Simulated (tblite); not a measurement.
**Run report: C$_{5}$H$_{7}$FO$_{2}$S, saddle-point search**

- system: C$_{5}$H$_{7}$FO$_{2}$S, SMILES O=CO[C@@H]1CC[C@@H](F)S1
- method: GFN2-xTB saddle search (eigenvector following) and harmonic vibrations, gas phase (tblite 0.8.0)

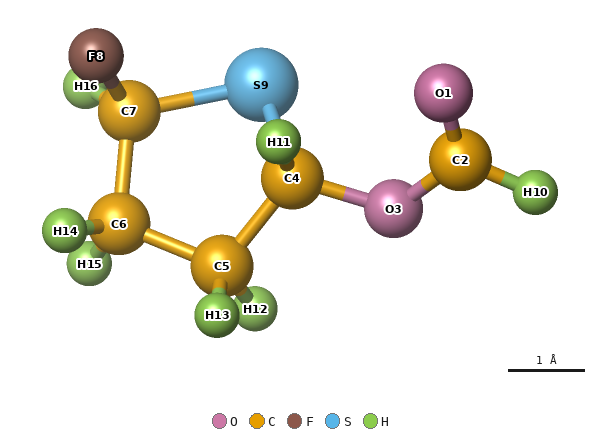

**Figure 1.** The input geometry (ball-and-stick view, seen at a tilt; atoms are numbered from 1 in the order of the input). Bond lengths as drawn: C–C 1.52 to 1.53 Å, C–F 1.37 Å, C–H 1.09 to 1.10 Å, C–O 1.19 to 1.41 Å and C–S 1.81 to 1.84 Å.

## Input file
```
{"job": {"xc": "GFN2-xTB", "basis": "xTB", "kind": "saddle"}, "charge": 0, "multiplicity": 1}
O      2.753507     0.773771     1.676992
C      2.903572     0.502639     0.527006
O      1.956216     0.137316    -0.335058
C      0.632582     0.085870     0.137478
C     -0.171369    -0.957410    -0.628666
C     -1.661865    -0.635085    -0.463558
C     -1.816523     0.784961     0.088531
F     -2.077145     0.722370     1.436265
S     -0.257029     1.669051    -0.183448
H      3.869856     0.498425    -0.001171
H      0.628469    -0.066241     1.223451
H      0.122536    -0.883201    -1.676744
H      0.069892    -1.958800    -0.272990
H     -2.139180    -1.312787     0.245633
H     -2.179821    -0.717860    -1.417488
H     -2.633699     1.356982    -0.356234
```

The first line tells a small driver script what to run in tblite; the rest is the geometry in Å.

Command:
```bash
OMP_NUM_THREADS=1 python <driver script> task.json out
```

## The program's output
```
step      E/eV     max force
  0    -826.90727   0.0287
  1    -826.90927   0.2930
  2    -826.90864   0.0673
  3    -826.90804   0.0203
  4    -826.90877   0.0313
  5    -826.90918   0.0346
  6    -826.90945   0.0276
  7    -826.90959   0.0578
  8    -826.90956   0.0164
  9    -826.90963   0.0216
 10    -826.90964   0.0261
 11    -826.90958   0.0188
 12    -826.90923   0.0165
 13    -826.90861   0.0210
 14    -826.90808   0.0845
 15    -826.90842   0.0251
 16    -826.90823   0.0037
lowest wavenumbers (cm-1): -52.1 28.4 55.7 180.9 221.4 300.8
```

## Trajectory as extended XYZ (Å, eV, eV/Å), 12 frames, from step=0 to step=16
```
16
Properties=species:S:1:pos:R:3:forces:R:3 step=0 energy=-826.90727
O     2.7535    0.7738    1.6770    0.0070  -0.0090   0.0010
C     2.9036    0.5026    0.5270    0.0020  -0.0010   0.0000
O     1.9562    0.1373   -0.3351    0.0020   0.0080   0.0070
C     0.6326    0.0859    0.1375    0.0000   0.0010   0.0050
C    -0.1714   -0.9574   -0.6287    0.0060   0.0020   0.0000
C    -1.6619   -0.6351   -0.4636   -0.0010  -0.0030   0.0010
C    -1.8165    0.7850    0.0885   -0.0040  -0.0030  -0.0040
F    -2.0771    0.7224    1.4363   -0.0140   0.0240  -0.0070
S    -0.2570    1.6691   -0.1834   -0.0040  -0.0010   0.0160
H     3.8699    0.4984   -0.0012   -0.0050   0.0020  -0.0220
H     0.6285   -0.0662    1.2235   -0.0060  -0.0180   0.0050
H     0.1225   -0.8832   -1.6767    0.0060  -0.0020   0.0020
H     0.0699   -1.9588   -0.2730   -0.0050   0.0050   0.0050
H    -2.1392   -1.3128    0.2456    0.0190  -0.0160  -0.0020
H    -2.1798   -0.7179   -1.4175   -0.0010   0.0050   0.0020
H    -2.6337    1.3570   -0.3562   -0.0020   0.0040  -0.0100
16
Properties=species:S:1:pos:R:3:forces:R:3 step=1 energy=-826.90927
O     2.8216    0.7008    1.6701    0.0220  -0.0550  -0.2870
C     2.9212    0.4968    0.4977   -0.0190   0.0270   0.1750
O     1.9402    0.1743   -0.3439    0.0230   0.0240   0.0800
C     0.6297    0.0988    0.1670    0.0120  -0.0010  -0.0050
C    -0.1679   -0.9581   -0.5892   -0.0100  -0.0150  -0.0130
C    -1.6635   -0.6283   -0.4813   -0.0010  -0.0190  -0.0070
C    -1.8390    0.7831    0.0849   -0.0020   0.0010   0.0060
F    -2.1437    0.7077    1.4232    0.0020   0.0070  -0.0300
S    -0.2759    1.6764   -0.1318   -0.0130  -0.0130   0.0100
H     3.8630    0.5296   -0.0763   -0.0460   0.0020   0.0460
H     0.6565   -0.0616    1.2518    0.0020   0.0010  -0.0160
H     0.1592   -0.9193   -1.6304   -0.0140   0.0000   0.0320
H     0.0564   -1.9497   -0.1944   -0.0100   0.0260  -0.0140
H    -2.1741   -1.3186    0.1931    0.0270   0.0170  -0.0210
H    -2.1399   -0.6893   -1.4597    0.0170   0.0000   0.0420
H    -2.6435    1.3575   -0.3808    0.0090  -0.0020   0.0030
16
Properties=species:S:1:pos:R:3:forces:R:3 step=2 energy=-826.90864
O     2.7717    0.8002    1.6595   -0.0010   0.0060   0.0670
C     2.9082    0.5135    0.5124    0.0010  -0.0090  -0.0450
O     1.9526    0.1280   -0.3309    0.0000   0.0000  -0.0110
C     0.6338    0.0739    0.1556   -0.0020   0.0020   0.0050
C    -0.1731   -0.9630   -0.6164    0.0020   0.0040   0.0030
C    -1.6634   -0.6299   -0.4725    0.0000   0.0010   0.0030
C    -1.8197    0.7855    0.0907   -0.0030   0.0020  -0.0010
F    -2.1082    0.7153    1.4322   -0.0110   0.0090  -0.0070
S    -0.2510    1.6636   -0.1443   -0.0040  -0.0030   0.0080
H     3.8661    0.5100   -0.0305    0.0080   0.0000  -0.0190
H     0.6389   -0.0911    1.2396    0.0000  -0.0050   0.0030
H     0.1360   -0.8967   -1.6604    0.0030   0.0020  -0.0040
H     0.0537   -1.9647   -0.2528    0.0020  -0.0020   0.0010
H    -2.1555   -1.3143    0.2196    0.0040  -0.0030   0.0050
H    -2.1657   -0.6970   -1.4359   -0.0020  -0.0030  -0.0010
H    -2.6243    1.3667   -0.3659    0.0030   0.0000  -0.0060
16
Properties=species:S:1:pos:R:3:forces:R:3 step=4 energy=-826.90877
O     2.7754    0.7422    1.6780    0.0090  -0.0130  -0.0270
C     2.9089    0.4988    0.5195   -0.0010   0.0030   0.0150
O     1.9507    0.1528   -0.3379    0.0020   0.0060   0.0090
C     0.6308    0.0926    0.1448    0.0010  -0.0010   0.0030
C    -0.1695   -0.9567   -0.6174    0.0010   0.0000   0.0010
C    -1.6617   -0.6335   -0.4683    0.0000  -0.0020   0.0010
C    -1.8240    0.7844    0.0871   -0.0030   0.0000  -0.0020
F    -2.0946    0.7215    1.4327   -0.0140   0.0060  -0.0060
S    -0.2650    1.6727   -0.1722   -0.0010  -0.0010   0.0110
H     3.8668    0.5083   -0.0243   -0.0040   0.0030  -0.0050
H     0.6339   -0.0623    1.2304    0.0020  -0.0060   0.0030
H     0.1344   -0.8955   -1.6635    0.0010   0.0030   0.0040
H     0.0672   -1.9539   -0.2474   -0.0010   0.0030  -0.0010
H    -2.1456   -1.3172    0.2305    0.0050  -0.0010   0.0020
H    -2.1684   -0.7094   -1.4289    0.0010  -0.0030   0.0040
H    -2.6392    1.3552   -0.3632    0.0020   0.0010  -0.0100
16
Properties=species:S:1:pos:R:3:forces:R:3 step=5 energy=-826.90918
O     2.7888    0.7243    1.6765    0.0080  -0.0130  -0.0310
C     2.9122    0.4966    0.5136   -0.0020   0.0030   0.0170
O     1.9470    0.1623   -0.3406    0.0030   0.0050   0.0100
C     0.6298    0.0974    0.1497    0.0010  -0.0010   0.0020
C    -0.1686   -0.9568   -0.6083   -0.0010  -0.0010  -0.0010
C    -1.6620   -0.6319   -0.4730    0.0000  -0.0040   0.0000
C    -1.8286    0.7833    0.0870   -0.0020   0.0000  -0.0020
F    -2.1036    0.7160    1.4314   -0.0120   0.0040  -0.0050
S    -0.2706    1.6751   -0.1654    0.0000  -0.0010   0.0090
H     3.8653    0.5132   -0.0384   -0.0040   0.0030  -0.0020
H     0.6393   -0.0568    1.2353    0.0030  -0.0040   0.0010
H     0.1427   -0.9057   -1.6528   -0.0010   0.0030   0.0060
H     0.0646   -1.9510   -0.2274   -0.0010   0.0050  -0.0030
H    -2.1546   -1.3188    0.2166    0.0060   0.0030   0.0000
H    -2.1584   -0.7015   -1.4396    0.0020  -0.0030   0.0080
H    -2.6434    1.3541   -0.3644    0.0020   0.0010  -0.0090
16
Properties=species:S:1:pos:R:3:forces:R:3 step=7 energy=-826.90959
O     2.8190    0.6801    1.6720    0.0060  -0.0130  -0.0560
C     2.9195    0.4908    0.4998   -0.0060   0.0050   0.0340
O     1.9386    0.1854   -0.3468    0.0060   0.0060   0.0170
C     0.6277    0.1089    0.1605    0.0020  -0.0010   0.0000
C    -0.1666   -0.9569   -0.5872   -0.0020  -0.0030  -0.0030
C    -1.6622   -0.6284   -0.4834    0.0000  -0.0050  -0.0010
C    -1.8393    0.7810    0.0862   -0.0010  -0.0010  -0.0010
F    -2.1254    0.7034    1.4277   -0.0070   0.0030  -0.0050
S    -0.2836    1.6808   -0.1494    0.0000  -0.0020   0.0050
H     3.8619    0.5252   -0.0699   -0.0060   0.0020   0.0050
H     0.6526   -0.0433    1.2461    0.0020  -0.0020  -0.0020
H     0.1609   -0.9283   -1.6277   -0.0030   0.0030   0.0080
H     0.0586   -1.9434   -0.1823   -0.0020   0.0070  -0.0060
H    -2.1740   -1.3217    0.1856    0.0070   0.0050  -0.0020
H    -2.1349   -0.6847   -1.4628    0.0030  -0.0030   0.0110
H    -2.6528    1.3512   -0.3684    0.0020   0.0010  -0.0060
16
Properties=species:S:1:pos:R:3:forces:R:3 step=8 energy=-826.90956
O     2.8083    0.6956    1.6734    0.0050  -0.0070  -0.0140
C     2.9168    0.4929    0.5046    0.0000   0.0010   0.0070
O     1.9416    0.1773   -0.3446    0.0010   0.0030   0.0040
C     0.6284    0.1048    0.1567    0.0010  -0.0010   0.0020
C    -0.1673   -0.9569   -0.5946    0.0000   0.0000   0.0000
C    -1.6620   -0.6296   -0.4798    0.0000  -0.0020   0.0010
C    -1.8355    0.7818    0.0865   -0.0010   0.0000  -0.0020
F    -2.1176    0.7078    1.4290   -0.0090   0.0030  -0.0040
S    -0.2790    1.6788   -0.1550    0.0000   0.0000   0.0060
H     3.8630    0.5212   -0.0589   -0.0020   0.0020  -0.0010
H     0.6479   -0.0482    1.2423    0.0020  -0.0030   0.0010
H     0.1545   -0.9205   -1.6364   -0.0010   0.0040   0.0020
H     0.0605   -1.9461   -0.1980    0.0000   0.0020  -0.0030
H    -2.1671   -1.3207    0.1963    0.0040   0.0020   0.0030
H    -2.1431   -0.6904   -1.4546    0.0000  -0.0040   0.0050
H    -2.6495    1.3522   -0.3669    0.0020   0.0010  -0.0070
16
Properties=species:S:1:pos:R:3:forces:R:3 step=10 energy=-826.90964
O     2.8278    0.6665    1.6698    0.0030  -0.0070  -0.0250
C     2.9215    0.4891    0.4955   -0.0020   0.0020   0.0150
O     1.9361    0.1923   -0.3485    0.0030   0.0030   0.0080
C     0.6272    0.1121    0.1639    0.0010  -0.0010   0.0000
C    -0.1660   -0.9567   -0.5811   -0.0010  -0.0010  -0.0010
C    -1.6619   -0.6274   -0.4861    0.0000  -0.0020   0.0010
C    -1.8425    0.7804    0.0858   -0.0010   0.0000  -0.0010
F    -2.1331    0.7000    1.4261   -0.0060   0.0030  -0.0030
S    -0.2873    1.6824   -0.1436    0.0000  -0.0010   0.0040
H     3.8607    0.5290   -0.0790   -0.0030   0.0010   0.0020
H     0.6568   -0.0400    1.2493    0.0010  -0.0020   0.0000
H     0.1660   -0.9344   -1.6201   -0.0020   0.0030   0.0020
H     0.0566   -1.9410   -0.1697    0.0000   0.0030  -0.0040
H    -2.1786   -1.3223    0.1772    0.0040   0.0020   0.0020
H    -2.1280   -0.6804   -1.4687    0.0000  -0.0030   0.0060
H    -2.6551    1.3504   -0.3707    0.0010   0.0000  -0.0050
16
Properties=species:S:1:pos:R:3:forces:R:3 step=11 energy=-826.90958
O     2.8373    0.6519    1.6675    0.0020  -0.0050  -0.0180
C     2.9237    0.4872    0.4908   -0.0020   0.0010   0.0110
O     1.9334    0.1998   -0.3503    0.0020   0.0020   0.0060
C     0.6266    0.1157    0.1675    0.0010  -0.0010   0.0000
C    -0.1654   -0.9566   -0.5743    0.0000   0.0000  -0.0020
C    -1.6617   -0.6263   -0.4892    0.0000  -0.0020   0.0010
C    -1.8460    0.7797    0.0854    0.0000   0.0000  -0.0010
F    -2.1412    0.6962    1.4244   -0.0040   0.0020  -0.0030
S    -0.2914    1.6842   -0.1376    0.0000  -0.0010   0.0020
H     3.8594    0.5330   -0.0889   -0.0020   0.0010   0.0020
H     0.6614   -0.0362    1.2528    0.0010  -0.0020  -0.0010
H     0.1716   -0.9412   -1.6118   -0.0020   0.0030   0.0010
H     0.0545   -1.9384   -0.1556    0.0000   0.0020  -0.0040
H    -2.1840   -1.3231    0.1677    0.0040   0.0020   0.0030
H    -2.1203   -0.6755   -1.4755   -0.0010  -0.0030   0.0050
H    -2.6577    1.3496   -0.3728    0.0010   0.0000  -0.0040
16
Properties=species:S:1:pos:R:3:forces:R:3 step=13 energy=-826.90861
O     2.8565    0.6374    1.6558   -0.0010   0.0010   0.0130
C     2.9271    0.4880    0.4763    0.0000  -0.0010  -0.0070
O     1.9261    0.2115   -0.3552   -0.0010  -0.0010  -0.0030
C     0.6247    0.1221    0.1763    0.0000  -0.0020  -0.0020
C    -0.1658   -0.9617   -0.5524   -0.0030  -0.0060  -0.0060
C    -1.6622   -0.6198   -0.5054   -0.0050  -0.0100  -0.0030
C    -1.8514    0.7758    0.0898   -0.0020  -0.0040  -0.0010
F    -2.1437    0.6733    1.4281   -0.0010   0.0020  -0.0020
S    -0.3001    1.6867   -0.1259    0.0010   0.0000   0.0000
H     3.8551    0.5415   -0.1150    0.0010   0.0000  -0.0010
H     0.6722   -0.0247    1.2618   -0.0010  -0.0010  -0.0010
H     0.1905   -0.9767   -1.5837   -0.0060   0.0020   0.0120
H     0.0389   -1.9338   -0.1036   -0.0030   0.0120  -0.0090
H    -2.2114   -1.3258    0.1197    0.0130   0.0120  -0.0080
H    -2.0906   -0.6426   -1.5068    0.0060  -0.0020   0.0200
H    -2.6660    1.3487   -0.3598    0.0010  -0.0010  -0.0020
16
Properties=species:S:1:pos:R:3:forces:R:3 step=14 energy=-826.90808
O     2.8692    0.6067    1.6537   -0.0020  -0.0090  -0.0840
C     2.9294    0.4828    0.4695   -0.0090   0.0030   0.0520
O     1.9210    0.2279   -0.3606    0.0120   0.0050   0.0260
C     0.6225    0.1328    0.1781    0.0000  -0.0030  -0.0040
C    -0.1648   -0.9618   -0.5394    0.0010  -0.0050  -0.0040
C    -1.6612   -0.6171   -0.5136   -0.0010  -0.0060  -0.0010
C    -1.8567    0.7728    0.0911   -0.0010  -0.0010  -0.0010
F    -2.1421    0.6610    1.4301    0.0000   0.0020  -0.0030
S    -0.3106    1.6918   -0.1274    0.0010  -0.0020   0.0010
H     3.8528    0.5457   -0.1284   -0.0050   0.0000   0.0100
H     0.6771   -0.0077    1.2641   -0.0010  -0.0010  -0.0040
H     0.2011   -0.9967   -1.5668   -0.0050   0.0030   0.0120
H     0.0338   -1.9258   -0.0708   -0.0030   0.0130  -0.0090
H    -2.2225   -1.3281    0.0943    0.0070   0.0040  -0.0030
H    -2.0727   -0.6274   -1.5220    0.0030  -0.0010   0.0120
H    -2.6765    1.3433   -0.3519    0.0020  -0.0010  -0.0010
16
Properties=species:S:1:pos:R:3:forces:R:3 step=16 energy=-826.90823
O     2.8614    0.6408    1.6501    0.0000  -0.0010   0.0000
C     2.9276    0.4904    0.4703    0.0000   0.0000   0.0010
O     1.9237    0.2124   -0.3572    0.0000   0.0000   0.0000
C     0.6242    0.1226    0.1793    0.0000   0.0000   0.0000
C    -0.1670   -0.9649   -0.5436    0.0000   0.0000  -0.0010
C    -1.6621   -0.6163   -0.5131    0.0000  -0.0010   0.0010
C    -1.8524    0.7738    0.0928    0.0000   0.0000   0.0000
F    -2.1413    0.6617    1.4310   -0.0010   0.0010  -0.0010
S    -0.3021    1.6867   -0.1211    0.0000   0.0000   0.0000
H     3.8534    0.5440   -0.1246    0.0000   0.0000   0.0010
H     0.6764   -0.0220    1.2648    0.0000   0.0000   0.0000
H     0.1973   -0.9941   -1.5714   -0.0010   0.0020   0.0000
H     0.0292   -1.9323   -0.0820    0.0010   0.0010  -0.0030
H    -2.2230   -1.3261    0.0961    0.0020   0.0010   0.0020
H    -2.0766   -0.6254   -1.5200   -0.0010  -0.0020   0.0030
H    -2.6687    1.3486   -0.3513    0.0010   0.0000  -0.0010
```

## Key numbers

| quantity | value |
| --- | --- |
| outcome | converged |
| total energy | −826.9082 eV |
| point group | C1 |
| hardware | 1 CPU thread, shared host |
| wall time | 24 s |
| peak memory | 0.18 GiB |

Hardware: one thread of Intel Xeon at 2.5 GHz. The machine was shared with other jobs.
